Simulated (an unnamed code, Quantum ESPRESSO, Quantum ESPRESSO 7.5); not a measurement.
# Gate doping of 1T-HgBrI, 1 layer

How rigid are the bands of 1T-HgBrI, 1 layer under field-effect doping?

Calculated with Quantum ESPRESSO 7.5; plane-wave DFT, PBE, GBRV ultrasoft pseudopotentials (geometry by the unnamed code with PAW datasets; geometry under PBE).

### Step 1. The structure

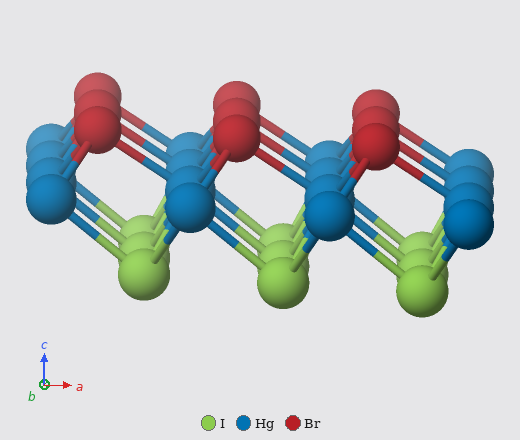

The starting structure, seen nearly edge on (iodine green, mercury blue, bromine red). 3×3×1 cells are drawn. Some periodic images of atoms are drawn too.

The cell holds 3 atoms: 1 I, 1 Hg and 1 Br. Its edges and angles: a = 3.576 Å, b = 3.576 Å, c = 25.047 Å, α = 90.0°, β = 90.0°, γ = 120.0°. It derives from HgBrI. Vacuum lies along c.

This sheet is a model structure: its symmetry is held, and its stability is not tested here.

### Step 2. Relaxation with the unnamed code

A relaxation in the unnamed code fixes the structure of this slab for the runs on it.

Contents of input.yaml:

```yaml
crystal:
  lattice:
    - [3.575914, 0.0, 0.0]
    - [-1.787957, 3.0968323657, 0.0]
    - [0.0, 0.0, 25.0467907685]
  atoms:
    - { symbol: I, position: [0.6666666667, 0.3333333333, 0.4391780209] }
    - { symbol: Hg, position: [0.0, 0.0, 0.506396214] }
    - { symbol: Br, position: [0.3333333333, 0.6666666667, 0.5608219791] }
kpoints:
  mp_grid: { grid: [12, 12, 1] }
hamiltonian:
  xc: pbe
scf:
  occupations: { method: fermi_dirac, width: 0.05 }
  convergence: { dr2_threshold: 1.0e-08 }
efield:
  axis: 3
  dipole_correction: true
  ramp_position: 0.97
  ramp_width: 0.04
relax:
  f_tol: 0.01
  cell: { fix: [c, alpha, beta] }
output:
  write_potential: true
  write_density: true
  volumetric_format: npy
```

The run is started by

```
$ dft run input.yaml --threads 4 --pin off --max-ram 8192MiB --backend cpu --events-out ev --progress --plain --runs-dir out
```

Numbers of over 12 decimals in the logs are rounded to 6 here.

The log of the run:

```text
Warning: relax.cell: scf.convergence.dr2_threshold = 1e-8 eV is looser than the 3e-10 eV advised for a relaxation that steers and ends on the stress (1e-10 eV for each atom of the cell: 3). What an SCF threshold leaves in a stress goes as its square root, and in the free energy as the threshold itself, and one threshold admits the most on a small cell: [figures from the program's tests cut] Set scf.convergence.dr2_threshold to 3e-10 eV or tighter. The threshold is an SCF's pass mark: one that does not reach it within its budget of iterations ends unconverged, or closes short of it on a stop that the run arms, and scf.convergence.dr2_threshold's page says what that costs each kind of run
Engine: dft, aarch64-unknown-linux-gnu
Pseudopotentials: kind: paw
Pseudopotential: I, paw, valence charge 17, recommended cutoff 420 eV (normal), I.paw
Pseudopotential: Hg, paw, valence charge 20, recommended cutoff 420 eV (normal), Hg.paw
Pseudopotential: Br, paw, valence charge 7, recommended cutoff 420 eV (normal), Br.paw
Functional definition: PBE
  parameter kappa = 0.804
  parameter beta = 0.066725
  exchange = pbe_x(kappa = kappa, mu = beta*pi^2/3)
  correlation = pbe_c(beta = beta)
Crystal: 3 atoms, lattice volume = 277.368 Å³
Basis set: ecut = 420 eV, 5345 PW (Γ), exchange–correlation on 48×48×360 points (8 copies of the dense FFT grid, shifted against one another)
Bands: 27, of which v1, the nominal top of the filled ones, is band 22 counted from 1 (21 counted from 0)
Symmetry: 6 space group operations
Space group: P3m1 (ITA 156), of the structure as read, at distance tolerance 6.5e-5 Å
k-points: 19 of 144 (time reversal used)
Non-local potential: I, projectors of the file, l = 0: 2, l = 1: 2, l = 2: 2, l = 3: 2
Non-local potential: Hg, projectors of the file, l = 0: 3, l = 1: 2, l = 2: 2, l = 3: 1
Non-local potential: Br, projectors of the file, l = 0: 2, l = 1: 2, l = 2: 2
PAW form: soft (Blöchl's): semilocal exchange-correlation on the pseudo side does not see the compensation charge
PAW one-centre angular grid: I, 590 points (default); XC on 64 Gauss nodes
PAW one-centre angular grid: Hg, 590 points (default); XC on 64 Gauss nodes
PAW one-centre angular grid: Br, 110 points (default); XC on 64 Gauss nodes
Initial density: superposition of atomic densities (neutral atoms: chi_scale 0, normalization atom), corrected by the library's trained network
Initial wavefunctions: pseudopotential atomic-orbital guess
Functional: x = pbe(κ = 0.804, μ = 0.219515), c = pbe(β = 0.066725)
SCF iter   1: F=—  HF=-24107.272649 eV  |F-HF|=—  |Δ(HF+E_count)|=         —  Δρ=1.20e-3  dr2=7.91e-3  ethr=1.77e-3  p=0.010 e·Å  D=6.77e-3 V/Å  ΔV_dip=-0.17 eV  dr2_dipole=3.94e-4  V_vac-E_F(+/−)=3.80/3.97 eV  ⟨swp⟩=14.8  Hψ=3760  notcnv=0
efield: sawtooth ramp at fractional position 0.9700 (set: `efield.ramp_position`, or a place that a band, a saddle search or an elastic batch's reference lends), width 0.0400; the density the first Hamiltonian is built on has a dipole p = 0.010 e·Å; the dipole correction subtracts the counter field D = 6.77e-3 V/Å, which shifts the + side's vacuum level by -0.17 eV against the − side's; the planar-averaged density in the ramp window peaks in size at 5.0e-6 e/Å³
preconditioner: auto → none  [insulator: Δε(μ)=1.092 eV  Ē_g=12.122 eV  σ=0.050 eV  W_gap=1.00  n_scr=16 (ndim 8)  ℏωp=11.4 eV  f_vac=0.728  D(μ)=0.00/eV (n_scr^D=0)  ε∞_Penn≈1.9]
SCF iter   2: F=—  HF=-24107.278207 eV  |F-HF|=—  |Δ(HF+E_count)|=   5.56e-3  Δρ=9.69e-4  dr2=2.55e-2  ethr=1.80e-5  p=0.028 e·Å  D=1.81e-2 V/Å  ΔV_dip=-0.45 eV  dr2_dipole=6.06e-3  V_vac-E_F(+/−)=3.64/4.09 eV  ⟨swp⟩=3.8  Hψ=1488  notcnv=0  defer=12
SCF iter   3: F=—  HF=-24107.274849 eV  |F-HF|=—  |Δ(HF+E_count)|=   3.36e-3  Δρ=4.72e-4  dr2=4.03e-3  ethr=1.80e-5  p=0.002 e·Å  D=1.16e-3 V/Å  ΔV_dip=-0.03 eV  dr2_dipole=8.57e-4  V_vac-E_F(+/−)=3.88/3.90 eV  ⟨swp⟩=3.7  Hψ=1089  notcnv=0  defer=12
SCF iter   4: F=—  HF=-24107.274413 eV  |F-HF|=—  |Δ(HF+E_count)|=   4.35e-4  Δρ=1.99e-4  dr2=2.56e-4  ethr=9.15e-6  p=0.007 e·Å  D=4.71e-3 V/Å  ΔV_dip=-0.12 eV  dr2_dipole=2.95e-5  V_vac-E_F(+/−)=3.82/3.94 eV  ⟨swp⟩=2.2  Hψ=613  notcnv=0  defer=12
SCF iter   5: F=—  HF=-24107.274467 eV  |F-HF|=—  |Δ(HF+E_count)|=   5.43e-5  Δρ=6.95e-5  dr2=2.27e-5  ethr=5.81e-7  p=0.008 e·Å  D=4.93e-3 V/Å  ΔV_dip=-0.12 eV  dr2_dipole=3.37e-7  V_vac-E_F(+/−)=3.83/3.95 eV  ⟨swp⟩=2.6  Hψ=916  notcnv=0  defer=12
SCF iter   6: F=—  HF=-24107.274488 eV  |F-HF|=—  |Δ(HF+E_count)|=   2.06e-5  Δρ=2.39e-5  dr2=1.60e-6  ethr=5.16e-8  p=0.008 e·Å  D=4.97e-3 V/Å  ΔV_dip=-0.12 eV  dr2_dipole=1.25e-7  V_vac-E_F(+/−)=3.83/3.95 eV  ⟨swp⟩=2.1  Hψ=710  notcnv=0  defer=12
SCF iter   7: F=—  HF=-24107.274511 eV  |F-HF|=—  |Δ(HF+E_count)|=   2.33e-5  Δρ=8.29e-6  dr2=1.29e-7  ethr=3.63e-9  p=0.008 e·Å  D=4.90e-3 V/Å  ΔV_dip=-0.12 eV  dr2_dipole=7.01e-10  V_vac-E_F(+/−)=3.83/3.95 eV  ⟨swp⟩=3.0  Hψ=1070  notcnv=0  defer=12
SCF iter   8: F=—  HF=-24107.274512 eV  |F-HF|=—  |Δ(HF+E_count)|=   2.23e-7  Δρ=2.95e-6  dr2=1.68e-8  ethr=2.93e-10  p=0.007 e·Å  D=4.89e-3 V/Å  ΔV_dip=-0.12 eV  dr2_dipole=8.15e-10  V_vac-E_F(+/−)=3.83/3.95 eV  ⟨swp⟩=2.1  Hψ=755  notcnv=0  defer=12
SCF iter   9: F=-24107.274512 eV  HF=-24107.274512 eV  |F-HF|=2.72e-9  |Δ(HF+E_count)|=   1.77e-8  Δρ=5.81e-7  dr2=5.83e-10  ethr=2.27e-11  p=0.007 e·Å  D=4.89e-3 V/Å  ΔV_dip=-0.12 eV  dr2_dipole=6.49e-13  V_vac-E_F(+/−)=3.83/3.95 eV  ⟨swp⟩=10.3  Hψ=3595  notcnv=0
SCF 1 converged in 9 iterations: F = -24107.274512 eV  dr2 = 5.83e-10
  greatest PAW one-centre occupation: 1.000 electrons in one spin orbital (limit 2), on the Hg atom at site 1 (counted from 0), in its partial waves of l = 0
relax step   1: F+E_penalty+E_count = -24107.27451155 eV  Δ(F+E_penalty+E_count) = +0.000e0 eV  max|allowed force component| = 5.333e0 eV/Å  Δτ_max = 0.0000 Å  P = +10.162 GPa  Ω = 277.368 Å³  fix = [c, alpha, beta]  reactions: c +8.726 GPa  (9 SCF iters, accepted)
Crystal: 3 atoms, lattice volume = 287.600 Å³
Basis set: ecut = 420 eV, 5543 PW (Γ), exchange–correlation on 48×48×360 points (8 copies of the dense FFT grid, shifted against one another)
Initial density: handed on by an earlier stage of this run
Initial wavefunctions: those handed on with the density
iter 1 solved again at ethr=5.67e-5 eV; its pass at ethr=3.10e-3 eV (dr2=2.49e-2 eV) is discarded
[...]
relax step  11: F+E_penalty+E_count = -24110.50189574 eV  Δ(F+E_penalty+E_count) = -3.805e-3 eV  max|allowed force component| = 1.720e-3 eV/Å  Δτ_max = 0.0240 Å  P = +0.009 GPa  Ω = 394.901 Å³  energy of the carried Pulay correction = -7.550e-4 eV  fix = [c, alpha, beta]  reactions: c +0.003 GPa  (7 SCF iters, accepted)
iter 1 solved again at ethr=2.95e-6 eV; its pass at ethr=3.10e-3 eV (dr2=1.30e-3 eV) is discarded
SCF iter   1: F=—  HF=-24110.487890 eV  |F-HF|=—  |Δ(HF+E_count)|=         —  Δρ=3.06e-4  dr2=1.11e-5  ethr=2.95e-6  p=-0.043 e·Å  D=-1.95e-2 V/Å  ΔV_dip=0.49 eV  dr2_dipole=9.54e-8  V_vac-E_F(+/−)=5.82/5.33 eV  ⟨swp⟩=3.9  Hψ=4795  notcnv=0
efield: sawtooth ramp at fractional position 0.9700 (set: `efield.ramp_position`, or a place that a band, a saddle search or an elastic batch's reference lends), width 0.0400; the density the first Hamiltonian is built on has a dipole p = -0.043 e·Å; the dipole correction subtracts the counter field D = -1.95e-2 V/Å, which shifts the + side's vacuum level by +0.49 eV against the − side's; the planar-averaged density in the ramp window peaks in size at 6.5e-6 e/Å³
eigensolver tolerance schedule: the retry pair's looser diagonalisation over-reported the residual by 115.86 of it (diagonalisation noise at 0.12 of the residual, at the tolerance the schedule requests for it); recorded, not acted on — ethr = c·dr2/N_el stays at c = 1.0e-1
preconditioner: auto → Resta (q_TF=auto, 1.893 Å⁻¹)  ε∞=1.8  [insulator: Δε(μ)=1.646 eV  Ē_g=10.455 eV  σ=0.050 eV  W_gap=1.00  n_scr=56 (ndim 8)  ℏωp=9.5 eV  f_vac=0.727  D(μ)=0.00/eV (n_scr^D=0)  ε∞_Penn≈1.8  vacuum switching on, ρ_ref=7.9e-3 e/Å³]
SCF iter   2: F=—  HF=-24110.497646 eV  |F-HF|=—  |Δ(HF+E_count)|=   9.76e-3  Δρ=1.53e-4  dr2=2.48e-6  ethr=2.52e-8  p=-0.042 e·Å  D=-1.94e-2 V/Å  ΔV_dip=0.49 eV  dr2_dipole=2.29e-8  V_vac-E_F(+/−)=5.82/5.34 eV  ⟨swp⟩=3.1  Hψ=1055  notcnv=0
SCF iter   3: F=—  HF=-24110.501980 eV  |F-HF|=—  |Δ(HF+E_count)|=   4.33e-3  Δρ=3.93e-5  dr2=8.84e-7  ethr=5.64e-9  p=-0.043 e·Å  D=-1.95e-2 V/Å  ΔV_dip=0.49 eV  dr2_dipole=4.50e-8  V_vac-E_F(+/−)=5.82/5.33 eV  ⟨swp⟩=3.1  Hψ=947  notcnv=0
SCF iter   4: F=—  HF=-24110.502466 eV  |F-HF|=—  |Δ(HF+E_count)|=   4.86e-4  Δρ=1.16e-5  dr2=1.10e-6  ethr=2.01e-9  p=-0.042 e·Å  D=-1.94e-2 V/Å  ΔV_dip=0.49 eV  dr2_dipole=2.62e-7  V_vac-E_F(+/−)=5.82/5.33 eV  ⟨swp⟩=2.4  Hψ=829  notcnv=0
SCF iter   5: F=—  HF=-24110.502518 eV  |F-HF|=—  |Δ(HF+E_count)|=   5.17e-5  Δρ=3.80e-6  dr2=7.43e-8  ethr=2.01e-9  p=-0.043 e·Å  D=-1.95e-2 V/Å  ΔV_dip=0.49 eV  dr2_dipole=8.77e-9  V_vac-E_F(+/−)=5.82/5.33 eV  ⟨swp⟩=2.0  Hψ=595  notcnv=0
iter 6 met the thresholds in force, and the SCF goes on: an eigenvalue changes by 35.66 meV, over its tolerance of 3.16 meV (output.eigenvalues, Limitations)
SCF iter   6: F=-24110.502529 eV  HF=-24110.502527 eV  |F-HF|=1.37e-6  |Δ(HF+E_count)|=   9.59e-6  Δρ=1.05e-6  dr2=3.84e-9  ethr=2.27e-11  p=-0.043 e·Å  D=-1.95e-2 V/Å  ΔV_dip=0.49 eV  dr2_dipole=7.82e-11  V_vac-E_F(+/−)=5.82/5.33 eV  ⟨swp⟩=16.2  Hψ=4100  notcnv=0
SCF iter   7: F=-24110.502529 eV  HF=-24110.502529 eV  |F-HF|=2.41e-8  |Δ(HF+E_count)|=   1.34e-6  Δρ=2.50e-7  dr2=2.69e-10  ethr=8.73e-12  p=-0.043 e·Å  D=-1.95e-2 V/Å  ΔV_dip=0.49 eV  dr2_dipole=4.88e-12  V_vac-E_F(+/−)=5.82/5.33 eV  ⟨swp⟩=10.1  Hψ=3425  notcnv=0
SCF 12 converged in 7 iterations: F = -24110.502529 eV  dr2 = 2.69e-10
relax step  12: F+E_penalty+E_count = -24110.50252864 eV  Δ(F+E_penalty+E_count) = -6.329e-4 eV  max|allowed force component| = 1.669e-3 eV/Å  Δτ_max = 0.0000 Å  P = +0.007 GPa  Ω = 394.901 Å³  fix = [c, alpha, beta]  reactions: c +0.001 GPa  stress off target by 9.26e-3 GPa on what of the cell is left free  SCF on the basis re-selected at this cell (its energy is not comparable with the rows above)  (7 SCF iters)
basis re-selected at this cell: Δ(F+E_penalty+E_count) = -6.329e-4 eV, ΔP = -0.002 GPa vs the last step (what re-selecting the basis moved, of the pressure what is left beyond the Pulay correction that the steps carried, after the strain that the cell walked since its last selection, with what the two solves' SCF thresholds leave and, on support functions, any second-order correction that the steps lacked; it is no m [...]
WARN: The output density's exchange-correlation potential varies sharply where the density is thin. Do not read a vacuum level from v_tot or v_xc, or from such a field of the output density. On a cell that repeats whose density bears no net charge and no dipole along the vacuum's axis use v_es (v_loc + v_h of the components); under efield.dipole_correction with no amplitude use v_es + v_field, which holds any externa [...]
SCF converged after 7 iterations
an eigenvalue changed by more than its tolerance at an iteration that met the thresholds in force, so the SCF went on 1 time: the last check found none over its tolerance
Free energy (F): -24110.502529 eV
Harris-Foulkes:  -24110.502529 eV  (|F-HF|=2.41e-8)
Internal energy: -24110.502529 eV  (E = F + TS)
E sigma→0 (E₀):  -24110.502529 eV
Entropy (-TS):   -0.000000 eV (-0.000 meV/atom)
Fermi energy:    -2.505261 eV
Dipole field:    D = -0.019504 V/Å  (p = -0.042565 e·Å, saw-weighted, corrected)
Work function:   Φ+ = 5.8219 eV   Φ− = 5.3334 eV
Levels:          The Fermi level and band energies are counted from a zero that moves with the ramp; work functions are not
--- Per-component energies (eV) ---
  E_band       = -1312.553783
  E_kinetic    = 922.312437
  E_local      = -36742.742769  (includes V_loc(G=0)·N_el)
  E_nonlocal   = 53.543737
  E_hartree    = 17906.602269
  E_xc         = -610.166175
  E_vxc        = -490.718553  (∫ρ·V_xc dr)
  E_paw        = -17007.139817  (= ΣΔE_a)
  E_vpaw       = -868.104281  (= ΣTr[D̂ρ^β])
  E_aug_tail   = 0.000938  (compensation charges beyond the density's cutoff)
  E_efield     = 0.000415  (sawtooth field / dipole correction)
  E_vefield    = -0.049363  (∫n·V_field dr)
  E_ewald      = 11367.086436
  E_smearing   = -0.000000  (= −TS)
  E_closure    = -0.000000  (closes the sum)
  Σ components = -24110.502529   (vs F -24110.502529, Δ=0.00e0)
--- Forces (eV/Å), atoms counted from 1 ---
  atom   1  I     -0.00000000    -0.00000000    -0.00036543
  atom   2  Hg    -0.00000000    -0.00000000    -0.00130368
  atom   3  Br     0.00000000     0.00000000     0.00166836
  max |Σ_I F_I| component: 7.46e-7 eV/Å
--- Stress (GPa, compression-positive) ---
        0.009263       0.000000       0.000000
        0.000000       0.009263       0.000000
        0.000000       0.000000       0.001244
  P = ⅓ Tr σ = 0.0066 GPa (0.066 kbar)
--- Band table (eV; the first three rows and the last of 19) ---
  k-point 0: bands = [... 18 lower, -4.3099, -4.3099, -3.3330, -3.3330, -1.6709, 1.2119, 2.4563, 2.9439, ... 1 higher]
  k-point 1: bands = [... 18 lower, -4.3873, -4.3521, -3.5592, -3.3633, -1.5100, 1.4631, 2.4367, 2.8883, ... 1 higher]
  k-point 2: bands = [... 18 lower, -4.4745, -4.3415, -4.0061, -3.4325, -1.2519, 1.8232, 2.4574, 2.9886, ... 1 higher]
  k-point 18: bands = [... 18 lower, -5.5820, -5.4168, -4.0920, -3.8241, -1.1922, 2.7874, 3.3287, 4.2296, ... 1 higher]
--- Relaxed structure (10 steps of the walk, 10 accepted, 2 SCFs on fresh bases) ---
  F+E_penalty+E_count = -24110.50252864 eV   max|allowed force component| = 1.669e-3 eV/Å   (the final SCF, on the basis selected at the relaxed cell)
  cell:  # Å, volume = 394.9006 Å³
    - [4.266802, 5.113601771128546e-17, 0]
    - [-2.133401, 3.695159, 0]
    - [0, 0, 25.0467907685]
  atoms:
    - { symbol: I, position: [0.666667, 0.333333, 0.434598] }
    - { symbol: Hg, position: [0, 0, 0.505115] }
    - { symbol: Br, position: [0.333333, 0.666667, 0.566683] }
```

Run time: 39 s. Hardware: 4 threads of Arm Neoverse V2, shared host; peak memory 0.76 GiB.

The steps of the relaxation:

```csv
step,energy less that of the first step (eV),largest force component (eV/Å),pressure (GPa),volume (Å³)
1,0.0000,5.3334,10.16,277.37
2,-1.8227,2.4401,5.25,287.60
3,-2.7074,0.9738,2.38,316.43
4,-3.0664,0.3220,0.91,346.25
5,-3.1626,0.0853,0.08,373.77
6,-3.1636,0.0411,-0.01,376.07
7,-3.1638,0.0161,-0.01,375.83
8,-3.1638,0.0034,-0.02,375.77
9*,-3.2082,0.0044,0.22,375.77
10,-3.2236,0.0055,0.09,386.35
11,-3.2274,0.0017,0.01,394.90
12*,-3.2280,0.0017,0.01,394.90
```

Relaxation steps marked * repeat the geometry before them on a plane-wave basis chosen anew for their cell, so energy and pressure can jump there.

Forces are held to the 6 operations that the run works with; a distortion that breaks them can't arise in this run.

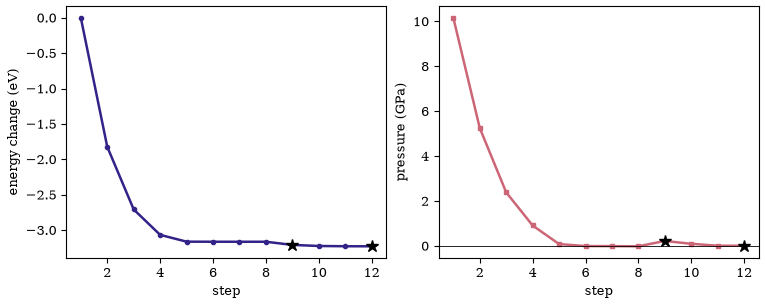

Energy and pressure along the relaxation. Stars mark steps on a basis chosen anew.

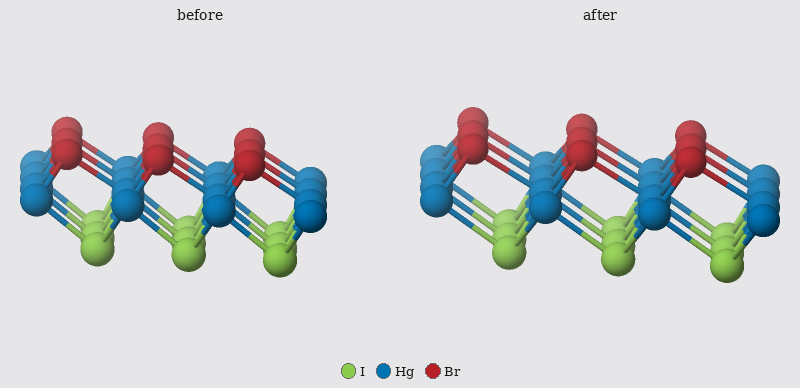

The structure before and after the relaxation, drawn at the same scale.

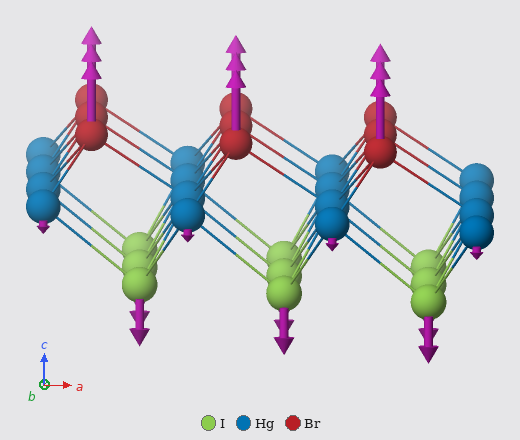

Displacements in the relaxation, exaggerated, measured against the changing cell; the longest in the cell stands for 0.15 Å. 3×3×1 cells are drawn. Some periodic images of atoms are drawn too.

```csv
cell as run,before,after,change
a (Å),3.576,4.267,+19.3 %
b (Å),3.576,4.267,+19.3 %
```

The atoms that moved most (Å, along periodic axes as changes of fractional coordinates times the final cell, across vacuum about the mean position):

```csv
atom,dx,dy,dz,length
Br3,0.000,0.000,0.147,0.147
I1,0.000,0.000,-0.115,0.115
Hg2,0.000,0.000,-0.032,0.032
```

Final coordinates:

```xyz
3
Lattice="4.2668 0.0000 0.0000 -2.1334 3.6952 0.0000 0.0000 0.0000 25.0468" Properties=species:S:1:pos:R:3
I     2.1334    1.2317   10.8853
Hg    0.0000    0.0000   12.6515
Br    0.0000    2.4634   14.1936
```

Read from the output:

* free energy: -24110.5025 eV
* Fermi energy: -2.505 eV
* gap by band count: 1.647 eV
* symmetry operations: 6
* dipole along the normal: -0.04257 e·Å
* vacuum level at the upper face over a Fermi level inside the gap: 5.822 eV
* vacuum level at the lower face over a Fermi level inside the gap: 5.333 eV

(Part 1 of 7 ends here.)

[Logs are printed without paths, hosts, clocks, repeated set-up lines and the standing remarks that a program may print on its own settings, such as how far it seeks lower states.]

[Hosts, paths, dates, database ids (printed as entryN), source tags and the programs' standing remarks are cut or masked in the printed files.]

[Maps of the electrostatic potential energy from the unnamed code leave out the sawtooth potential of an applied field or a dipole correction, so their vacuum need not be flat; planar profiles and work functions include it.]
